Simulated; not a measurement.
**RaZrO3: single-point calculation**

RaZrO3 (5 atoms in the cell), computed with DFT PBE, scalar-relativistic, plane waves, PAW, no spin polarisation.

The structure was built on a prototype by a generator; it need not be a known phase. It belongs to a series of runs on one base structure; here: volume 15.585 Å³/atom.

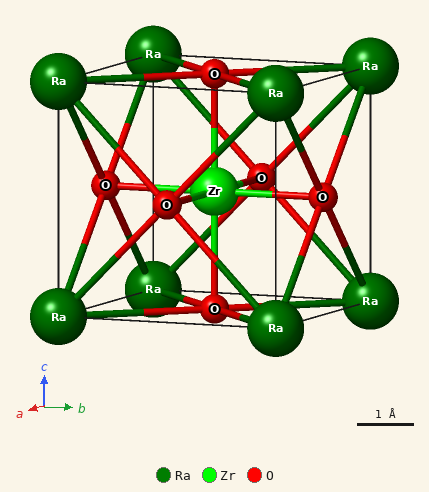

The structure (ball-and-stick view of the cell of the calculation, seen slightly off an axis).

### Input
```yaml
crystal:
  lattice:
    - [4.2713304535, 0.0, 0.0]
    - [0.0, 4.2713304535, 0.0]
    - [0.0, 0.0, 4.2713304535]
  atoms:
    - { symbol: Ra, position: [0.0, 0.0, 0.0] }
    - { symbol: Zr, position: [0.5, 0.5, 0.5] }
    - { symbol: O, position: [0.0, 0.5, 0.5] }
    - { symbol: O, position: [0.5, 0.5, 0.0] }
    - { symbol: O, position: [0.5, 0.0, 0.5] }
basis:
  ecutwfc: 600
  ecutrho_ratio: 5
kpoints:
  mp_grid: { grid: [4, 4, 4] }
hamiltonian:
  xc: pbe
scf:
  occupations: { method: gaussian, width: 0.05 }
output:
  forces: true
  stress: true
  eigenvalues: true
```

Run as:
```bash
dft run input.yaml --threads 4 --pin off --max-ram 8192MiB --backend cpu --events-out ev --progress --plain --runs-dir out
```

### Output
```
Engine: dft, x86_64-unknown-linux-gnu
Pseudopotentials: kind: paw
Pseudopotential: Ra, paw, valence charge 20, recommended cutoff 540 eV (normal), Ra.paw
Pseudopotential: Zr, paw, valence charge 12, recommended cutoff 420 eV (normal), Zr.paw
Pseudopotential: O, paw, valence charge 6, recommended cutoff 420 eV (normal), O.paw
Functional definition: PBE
  parameter kappa = 0.804
  parameter beta = 0.06672455060314922
  exchange = pbe_x(kappa = kappa, mu = beta*pi^2/3)
  correlation = pbe_c(beta = beta)
Crystal: 5 atoms, lattice volume = 77.927 Å³
Basis set: ecut = 600 eV, 2553 PW (Γ), exchange–correlation on 80×80×80 points (8 copies of the dense FFT grid, shifted against one another)
Bands: 30, of which v1, the nominal top of the filled ones, is band 25 counted from 1 (24 counted from 0)
Symmetry: 48 space group operations
Space group: Pm-3m (ITA 221), of the structure as read, at distance tolerance 4.3e-5 Å
k-points: 10 of 64
Non-local potential: Ra, projectors of the file, l = 0: 3, l = 1: 3, l = 2: 3, l = 3: 3
Non-local potential: Zr, projectors of the file, l = 0: 3, l = 1: 2, l = 2: 2, l = 3: 2
Non-local potential: O, projectors of the file, l = 0: 2, l = 1: 2, l = 2: 1
PAW form: soft (Blöchl's): semilocal exchange-correlation on the pseudo side does not see the compensation charge
PAW one-centre angular grid: Ra, 590 points (default); XC on 64 Gauss nodes
PAW one-centre angular grid: Zr, 590 points (default); XC on 64 Gauss nodes
PAW one-centre angular grid: O, 110 points (default); XC on 64 Gauss nodes
Initial density: superposition of atomic densities (chi_scale 0.1, normalization cell, long waves kept (reshape's long-wave potential 0.00 eV rms))
Initial wavefunctions: pseudopotential atomic-orbital guess
Functional: x = pbe(κ = 0.804, μ = 0.2195149727645171), c = pbe(β = 0.06672455060314922)
SCF iter   1: F=—  HF=-21254.335879 eV  |F-HF|=—  |Δ(HF+E_count)|=         —  Δρ=7.16e-2  dr2=4.36e0  ethr=3.10e-3  ⟨swp⟩=9.0  Hψ=1437  notcnv=0
preconditioner: auto → Resta (q_TF=auto, 2.534 Å⁻¹)  ε∞=4.9  [insulator: Δε(μ)=2.794 eV  Ē_g=11.721 eV  σ=0.050 eV  W_gap=1.00  n_scr=18 (ndim 8)  ℏωp=23.0 eV  f_vac=0.000  D(μ)=0.00/eV (n_scr^D=0)  ε∞_Penn≈4.9]
SCF iter   2: F=—  HF=-21253.292845 eV  |F-HF|=—  |Δ(HF+E_count)|=    1.04e0  Δρ=2.90e-2  dr2=1.13e0  ethr=3.10e-3  ⟨swp⟩=3.2  Hψ=637  notcnv=0  defer=10
SCF iter   3: F=—  HF=-21253.020270 eV  |F-HF|=—  |Δ(HF+E_count)|=   2.73e-1  Δρ=1.82e-2  dr2=2.92e-1  ethr=2.26e-3  ⟨swp⟩=3.2  Hψ=554  notcnv=0  defer=10
SCF iter   4: F=—  HF=-21252.946826 eV  |F-HF|=—  |Δ(HF+E_count)|=   7.34e-2  Δρ=4.15e-3  dr2=1.09e-2  ethr=5.85e-4  ⟨swp⟩=3.1  Hψ=559  notcnv=0  defer=10
SCF iter   5: F=—  HF=-21252.950667 eV  |F-HF|=—  |Δ(HF+E_count)|=   3.84e-3  Δρ=8.14e-4  dr2=3.15e-4  ethr=2.18e-5  ⟨swp⟩=2.6  Hψ=604  notcnv=0  defer=9
SCF iter   6: F=—  HF=-21252.950963 eV  |F-HF|=—  |Δ(HF+E_count)|=   2.96e-4  Δρ=1.02e-4  dr2=7.76e-6  ethr=6.30e-7  ⟨swp⟩=2.0  Hψ=469  notcnv=0  defer=9
SCF iter   7: F=—  HF=-21252.950873 eV  |F-HF|=—  |Δ(HF+E_count)|=   9.06e-5  Δρ=2.07e-5  dr2=4.35e-7  ethr=1.55e-8  ⟨swp⟩=2.0  Hψ=483  notcnv=0  defer=9
SCF iter   8: F=-21252.950873 eV  HF=-21252.950873 eV  |F-HF|=1.39e-8  |Δ(HF+E_count)|=   3.21e-7  Δρ=3.90e-6  dr2=9.69e-9  ethr=2.00e-10  ⟨swp⟩=11.8  Hψ=1739  notcnv=0
SCF 1 converged in 8 iterations: F = -21252.950873 eV  dr2 = 9.69e-9
  greatest PAW one-centre occupation: 0.995 electrons in one spin orbital (limit 2), on the Zr atom at site 1 (counted from 0), in its partial waves of l = 0
```

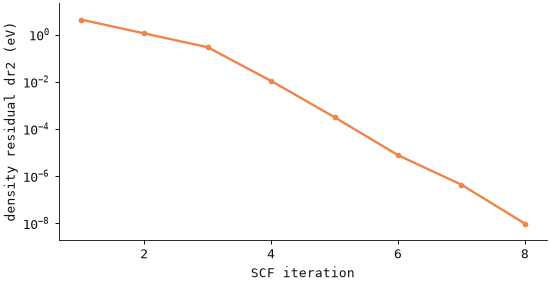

Convergence of the self-consistent field: density residual dr2 against the SCF iteration. The residual falls at every step.

```
SCF converged after 8 iterations
Free energy (F): -21252.950873 eV
Harris-Foulkes:  -21252.950873 eV  (|F-HF|=1.39e-8)
Internal energy: -21252.950873 eV  (E = F + TS)
E sigma→0 (E₀):  -21252.950873 eV
Fermi energy:    12.471864 eV
--- Per-component energies (eV) ---
  E_band       = -539.100585
  E_kinetic    = 1186.366863
  E_local      = -3946.044658  (includes V_loc(G=0)·N_el)
  E_nonlocal   = 704.876006
  E_hartree    = 1398.080320
  E_xc         = -985.574065
  E_vxc        = -673.605363  (∫ρ·V_xc dr)
  E_paw        = -14854.639883  (= ΣΔE_a)
  E_vpaw       = -606.853821  (= ΣTr[D̂ρ^β])
  E_aug_tail   = 0.000737  (compensation charges beyond the density's cutoff)
  E_ewald      = -4756.016192
  E_smearing   = -0.000000  (= −TS)
  E_closure    = 0.000000  (closes the sum)
  Σ components = -21252.950873   (vs F -21252.950873, Δ=0.00e0)
--- Forces (eV/Å), atoms counted from 1 ---
  atom   1  Ra    -0.00000000     0.00000000    -0.00000000
  atom   2  Zr     0.00000000    -0.00000000    -0.00000000
  atom   3  O      0.00000000    -0.00000000    -0.00000000
  atom   4  O      0.00000000    -0.00000000    -0.00000000
  atom   5  O      0.00000000    -0.00000000     0.00000000
  max |Σ_I F_I| component: 1.39e-28 eV/Å
--- Stress (GPa, compression-positive) ---
       -0.500273      -0.000000       0.000000
        0.000000      -0.500273       0.000000
        0.000000       0.000000      -0.500273
  P = ⅓ Tr σ = -0.5003 GPa (-5.003 kbar)
--- Band table (eV; the first three rows and the last of 10) ---
  k-point 0: bands = ["-49.8138", "-49.8138", "-49.8124", "-49.8124", "-49.8124", "-36.4161", "-15.9219", "-14.5108", "-14.5108", "-14.5108", "-5.3291", "-5.0088", "-5.0088", "2.2724", "2.2724", "2.2724", "9.6045", "9.6045", "9.6045", "9.9461", "9.9461", "9.9461", "10.7503", "10.7503", "10.7503", "14.0506", "14.0506", "14.0506", "16.0867", "16.0867"]
  k-point 1: bands = ["-49.8138", "-49.8137", "-49.8125", "-49.8125", "-49.8124", "-36.4150", "-15.9154", "-14.5907", "-14.5082", "-14.5082", "-5.3428", "-5.0003", "-4.6800", "2.3281", "2.3281", "2.3470", "8.5376", "9.3888", "9.3888", "9.6126", "9.6126", "9.6586", "9.7451", "10.5557", "10.5557", "14.1591", "15.1303", "15.1303", "16.8854", "16.8922"]
  k-point 2: bands = ["-49.8138", "-49.8136", "-49.8125", "-49.8125", "-49.8124", "-36.4139", "-15.9102", "-14.6654", "-14.5055", "-14.5055", "-5.4216", "-4.9918", "-4.2505", "2.3856", "2.3856", "2.4245", "7.4302", "9.0968", "9.0968", "9.1745", "9.4081", "9.4184", "9.4184", "10.4304", "10.4304", "14.2781", "16.2623", "16.2623", "17.7707", "17.8777"]
  k-point 9: bands = ["-49.8135", "-49.8135", "-49.8125", "-49.8125", "-49.8125", "-36.4095", "-15.8284", "-14.6857", "-14.6857", "-14.6857", "-4.2626", "-4.2626", "-4.2626", "1.5919", "1.5919", "1.5919", "7.3782", "7.3782", "7.4490", "8.9888", "8.9888", "8.9888", "10.8931", "10.8931", "10.8931", "17.4229", "17.4229", "17.4229", "17.4856", "17.4856"]
```

### Key numbers

```json
{"quantity": "outcome", "value": "converged"}
{"quantity": "space group (tolerance 0.01 Å)", "value": "Pm-3m (221)"}
{"quantity": "electrons treated", "value": "50"}
{"quantity": "free energy", "value": "−21252.9509 eV"}
{"quantity": "Fermi energy", "value": "12.472 eV"}
{"quantity": "gap on the k-point mesh", "value": "3.16 eV"}
{"quantity": "pressure", "value": "−0.50 GPa"}
{"quantity": "largest force (length of the vector)", "value": "under 0.001 eV/Å"}
{"quantity": "hardware", "value": "4 threads of Intel Xeon (Sapphire Rapids), 192 GiB of memory available, shared host"}
{"quantity": "wall time", "value": "1.7 s (CPU time 5.2 s)"}
{"quantity": "peak memory", "value": "0.6 GiB"}
```

### Notes

Spin–orbit coupling is left out, which matters for Ra.
